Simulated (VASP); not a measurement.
# NbN: workfunction calculation (part 1 of 2)

NbN (slab, 8 atoms in the cell), computed with Kohn-Sham DFT of a periodic cell, LDA, VASP PAW LDA potentials, recommended (VASP 6.6.1).

The run did not end well.

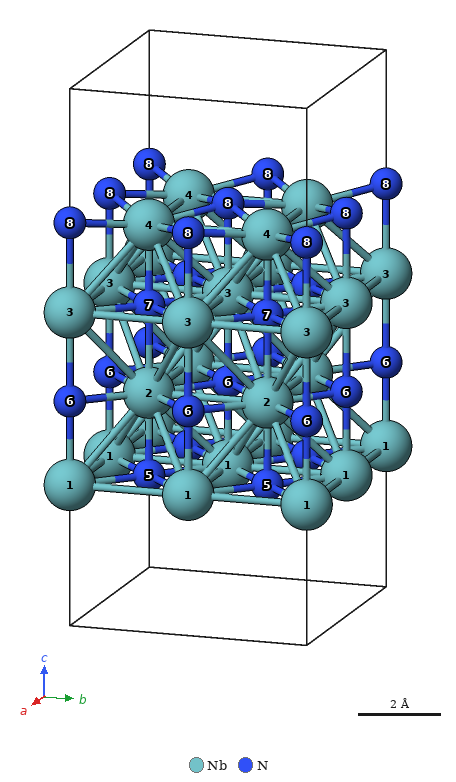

The input geometry (ball-and-stick view of the 2 × 2 repeat of the cell, with the vacuum cut short, seen slightly off an axis; atoms are numbered from 1 in the order of the input). Near neighbours in the crystal (not all of them lie inside the picture): Nb has 5 N at 2.05 to 2.20 Å and 8 Nb at 2.95 to 3.08 Å; Nb has 6 N at 2.10 to 2.28 Å and 12 Nb at 2.95 to 3.16 Å; N has 5 Nb at 2.10 to 2.28 Å; N has 6 Nb at 2.05 to 2.26 Å.

INCAR:
```
PREC = Accurate
ENCUT = 520
EDIFF = 1E-7
ISMEAR = 1
SIGMA = 0.1
LREAL = F
LASPH = T
NELM = 80
ALGO = Normal
ISIF = 2
LWAVE = F
LCHARG = T
LDIPOL = T
IDIPOL = 3
DIPOL = 0.5 0.5 0.500
LELF = T
LVHAR = T
LVACPOTAV = T
KPAR = 2
```

KPOINTS:
```
regular mesh
0
Gamma
  11 11 1
```

POSCAR:
```
NbN                                     
1.0
    3.0797753300      0.0000000000      0.0000000000
    0.0000000000      3.0797753300      0.0000000000
    0.0000000000      0.0000000000     25.4529409300
  Nb              N             
     4     4
Selective dynamics
Direct
     0.0000000000000000    0.0000000000000000    0.3716613899999999   F   F   F
     0.5000000000000000    0.5000000000000000    0.4541729068448427   T   T   T
     0.0000000000000000    1.0000000000000000    0.5440963717909234   T   T   T
     0.5000000000000000    0.5000000000000000    0.6221733597637493   T   T   T
     0.5000000000000000    0.5000000000000000    0.3716613899999999   F   F   F
     0.0000000000000000    0.0000000000000000    0.4553152913374842   T   T   T
     0.5000000000000000    0.5000000000000000    0.5416023837840908   T   T   T
     0.0000000000000000    0.0000000000000000    0.6337933893139089   T   T   T
```

Hardware: 2 threads of Intel Xeon (Emerald Rapids), 64 GiB of memory available, shared host.

Launch command:
```bash
cat potpaw_LDA.64/Nb_sv/POTCAR potpaw_LDA.64/N/POTCAR > POTCAR
mpirun -np 2 vasp_std > vasp.out
```

OSZICAR:
```
N       E                     dE             d eps       ncg     rms          rms(c)
DAV:   1     0.913709240772E+03    0.91371E+03   -0.39258E+04  2134   0.155E+03
DAV:   2    -0.434201922820E+01   -0.91805E+03   -0.89973E+03  2545   0.683E+02
DAV:   3    -0.981148104310E+02   -0.93773E+02   -0.92917E+02  2948   0.170E+02
DAV:   4    -0.103992443776E+03   -0.58776E+01   -0.58202E+01  3268   0.375E+01
DAV:   5    -0.104478336189E+03   -0.48589E+00   -0.48388E+00  3020   0.923E+00    0.257E+01
DAV:   6    -0.916990395883E+02    0.12779E+02   -0.12456E+02  2604   0.527E+01    0.120E+01
DAV:   7    -0.111489790600E+03   -0.19791E+02   -0.24280E+02  3028   0.607E+01    0.203E+01
DAV:   8    -0.898549265646E+02    0.21635E+02   -0.19005E+02  2980   0.423E+01    0.750E+00
DAV:   9    -0.896248892708E+02    0.23004E+00   -0.21153E+01  2988   0.198E+01    0.439E+00
DAV:  10    -0.896274716385E+02   -0.25824E-02   -0.40657E+00  3124   0.102E+01    0.238E+00
DAV:  11    -0.894695384105E+02    0.15793E+00   -0.23170E+00  2916   0.653E+00    0.128E+00
DAV:  12    -0.894529413636E+02    0.16597E-01   -0.33713E-01  2772   0.364E+00    0.846E-01
DAV:  13    -0.894367454232E+02    0.16196E-01   -0.11474E-01  2828   0.218E+00    0.529E-01
DAV:  14    -0.894334203885E+02    0.33250E-02   -0.21600E-02  2780   0.970E-01    0.299E-01
DAV:  15    -0.894317730743E+02    0.16473E-02   -0.13678E-02  2620   0.677E-01    0.831E-02
DAV:  16    -0.894320314035E+02   -0.25833E-03   -0.25155E-03  2956   0.320E-01    0.607E-02
DAV:  17    -0.894322289084E+02   -0.19750E-03   -0.23115E-03  2684   0.249E-01    0.426E-02
DAV:  18    -0.894325435469E+02   -0.31464E-03   -0.65324E-04  2580   0.136E-01    0.222E-02
DAV:  19    -0.894329460715E+02   -0.40252E-03   -0.23786E-04  2356   0.663E-02    0.124E-02
DAV:  20    -0.894331806971E+02   -0.23463E-03   -0.11398E-04  2692   0.456E-02    0.119E-02
DAV:  21    -0.894332826131E+02   -0.10192E-03   -0.23133E-05  2692   0.258E-02    0.554E-03
DAV:  22    -0.894333334441E+02   -0.50831E-04   -0.49787E-06  2524   0.100E-02    0.343E-03
DAV:  23    -0.894333808161E+02   -0.47372E-04   -0.59565E-06  1980   0.821E-03    0.226E-03
DAV:  24    -0.894333900263E+02   -0.92102E-05   -0.20197E-06  2052   0.455E-03    0.163E-03
DAV:  25    -0.894333955865E+02   -0.55602E-05   -0.84789E-07  1708   0.353E-03    0.110E-03
DAV:  26    -0.894333980340E+02   -0.24475E-05   -0.28607E-07  1660   0.238E-03    0.668E-04
DAV:  27    -0.894334027768E+02   -0.47428E-05   -0.33778E-07  1572   0.176E-03    0.604E-04
DAV:  28    -0.894334063986E+02   -0.36218E-05   -0.27796E-07  1580   0.184E-03    0.307E-04
DAV:  29    -0.894334083267E+02   -0.19281E-05   -0.16516E-07  1524   0.154E-03    0.213E-04
DAV:  30    -0.894334086563E+02   -0.32960E-06   -0.29828E-08  1452   0.117E-03    0.119E-04
DAV:  31    -0.894334088426E+02   -0.18632E-06   -0.10878E-08  1300   0.790E-04    0.134E-04
DAV:  32    -0.894334090043E+02   -0.16172E-06   -0.14257E-08  1364   0.696E-04    0.725E-05
DAV:  33    -0.894334090663E+02   -0.61981E-07   -0.51467E-09  1284   0.542E-04
   1 F= -.89433409E+02 E0= -.89432557E+02  d E =-.255682E-02
```

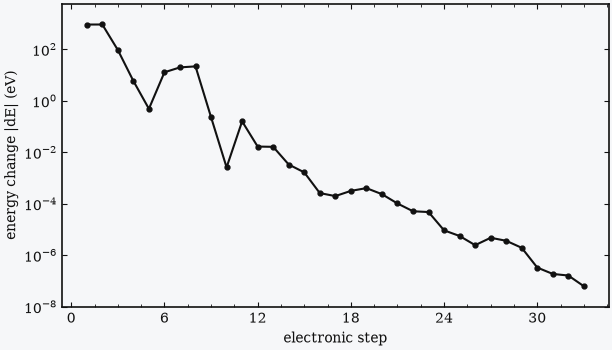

Convergence of the self-consistent field: energy change |dE| against the electronic step. It takes 33 electronic steps. The density is held fixed in the first few steps, and dE rises again when its update begins.

Parts of OUTCAR:
```
PREC = Accurate
   ENCUT = 520
   EDIFF = 1E-7
   ISMEAR = 1
   LREAL = F
   LASPH = T
   NELM = 80
   ISIF = 2

 ion  position               nearest neighbor table
   1  0.000  0.000  0.372-   6 2.13   5 2.18   5 2.18   5 2.18   5 2.18   2 3.03   2 3.03   2 3.03
                             2 3.03
   2  0.500  0.500  0.454-   5 2.10   6 2.18   6 2.18   6 2.18   6 2.18   7 2.23   1 3.03   1 3.03
                             1 3.03   1 3.03
   3  0.000  0.000  0.544-   7 2.18   7 2.18   7 2.18   7 2.18   6 2.26   8 2.28   4 2.95   4 2.95
                             4 2.95   4 2.95
   4  0.500  0.500  0.622-   7 2.05   8 2.20   8 2.20   8 2.20   8 2.20   3 2.95   3 2.95   3 2.95
                             3 2.95
   5  0.500  0.500  0.372-   2 2.10   1 2.18   1 2.18   1 2.18   1 2.18
   6  0.000  0.000  0.455-   1 2.13   2 2.18   2 2.18   2 2.18   2 2.18   3 2.26
   7  0.500  0.500  0.542-   4 2.05   3 2.18   3 2.18   3 2.18   3 2.18   2 2.23
   8  0.000  0.000  0.634-   4 2.20   4 2.20   4 2.20   4 2.20   3 2.28

  LATTYP: Found a simple tetragonal cell.
 ALAT       =     3.0797753300
 C/A-ratio  =     8.2645447160

  Lattice vectors:

 A1 = (   3.0797753300,   0.0000000000,   0.0000000000)
 A2 = (   0.0000000000,   3.0797753300,   0.0000000000)
 A3 = (   0.0000000000,   0.0000000000,  25.4529409300)

Analysis of symmetry for initial positions (statically):
=====================================================================
 Subroutine PRICEL returns:
 Original cell was already a primitive cell.

 Routine SETGRP: Setting up the symmetry group for a
 simple tetragonal supercell.

 Subroutine GETGRP returns: Found  8 space group operations
 (whereof  8 operations were pure point group operations)
 out of a pool of 16 trial point group operations.

The static configuration has the point symmetry C_4v.

Analysis of symmetry for dynamics (positions and initial velocities):
=====================================================================
 Subroutine PRICEL returns:
 Original cell was already a primitive cell.

 Routine SETGRP: Setting up the symmetry group for a
 simple tetragonal supercell.

 Subroutine GETGRP returns: Found  8 space group operations
 (whereof  8 operations were pure point group operations)
 out of a pool of 16 trial point group operations.

The dynamic configuration has the point symmetry C_4v.

Analysis of constrained symmetry for selective dynamics:
=====================================================================
 Subroutine PRICEL returns:
 Original cell was already a primitive cell.

 Routine SETGRP: Setting up the symmetry group for a
 simple tetragonal supercell.

 Subroutine GETGRP returns: Found  8 space group operations
 (whereof  8 operations were pure point group operations)
 out of a pool of 16 trial point group operations.

The constrained configuration has the point symmetry C_4v.

 Subroutine INISYM returns: Found  8 space group operations
 (whereof  8 operations are pure point group operations),
 and found     1 'primitive' translations

----------------------------------------------------------------------------------------

                                     Primitive cell

  volume of cell :     241.4216

  direct lattice vectors                    reciprocal lattice vectors
     3.079775330  0.000000000  0.000000000     0.324699010  0.000000000  0.000000000
     0.000000000  3.079775330  0.000000000     0.000000000  0.324699010  0.000000000
     0.000000000  0.000000000 25.452940930     0.000000000  0.000000000  0.039288191

  length of vectors
     3.079775330  3.079775330 25.452940930     0.324699010  0.324699010  0.039288191

  position of ions in fractional coordinates (direct lattice)
     0.000000000  0.000000000  0.371661390
     0.500000000  0.500000000  0.454172907
     0.000000000  0.000000000  0.544096372
     0.500000000  0.500000000  0.622173360
     0.500000000  0.500000000  0.371661390
     0.000000000  0.000000000  0.455315291
     0.500000000  0.500000000  0.541602384
     0.000000000  0.000000000  0.633793389

  ion indices of the primitive-cell ions
   primitive index   ion index
                 1           1
                 2           2
                 3           3
                 4           4
                 5           5
                 6           6
                 7           7
                 8           8

----------------------------------------------------------------------------------------

 KPOINTS: regular mesh

Automatic generation of k-mesh.
 Grid dimensions read from file:
 generate k-points for:   11   11    1

 Generating k-lattice:

  Cartesian coordinates                     Fractional coordinates (reciprocal lattice)
     0.029518092  0.000000000  0.000000000     0.090909091  0.000000000  0.000000000
     0.000000000  0.029518092  0.000000000     0.000000000  0.090909091  0.000000000
     0.000000000  0.000000000  0.039288191     0.000000000  0.000000000  1.000000000

  Length of vectors
     0.029518092  0.029518092  0.039288191

  Shift w.r.t. Gamma in fractional coordinates (k-lattice)
     0.000000000  0.000000000  0.000000000

 Subroutine IBZKPT returns following result:
 ===========================================

 Found     21 irreducible k-points:

 Following reciprocal coordinates:
            Coordinates               Weight
  0.000000  0.000000  0.000000      1.000000
  0.090909  0.000000  0.000000      4.000000
  0.181818  0.000000  0.000000      4.000000
  0.272727  0.000000  0.000000      4.000000
  0.363636  0.000000  0.000000      4.000000
  0.454545  0.000000  0.000000      4.000000
  0.090909  0.090909  0.000000      4.000000
  0.181818  0.090909  0.000000      8.000000
  0.272727  0.090909  0.000000      8.000000
  0.363636  0.090909  0.000000      8.000000
  0.454545  0.090909  0.000000      8.000000
  0.181818  0.181818  0.000000      4.000000
  0.272727  0.181818  0.000000      8.000000
  0.363636  0.181818  0.000000      8.000000
  0.454545  0.181818  0.000000      8.000000
  0.272727  0.272727  0.000000      4.000000
  0.363636  0.272727  0.000000      8.000000
  0.454545  0.272727  0.000000      8.000000
  0.363636  0.363636  0.000000      4.000000
  0.454545  0.363636  0.000000      8.000000
  0.454545  0.454545  0.000000      4.000000
```

Timing: the VASP run behind this lasted 2.2 min of wall time on 2 MPI ranks of Intel Xeon Platinum 8559C (Emerald Rapids). The machine was shared with other jobs, which can slow a run.
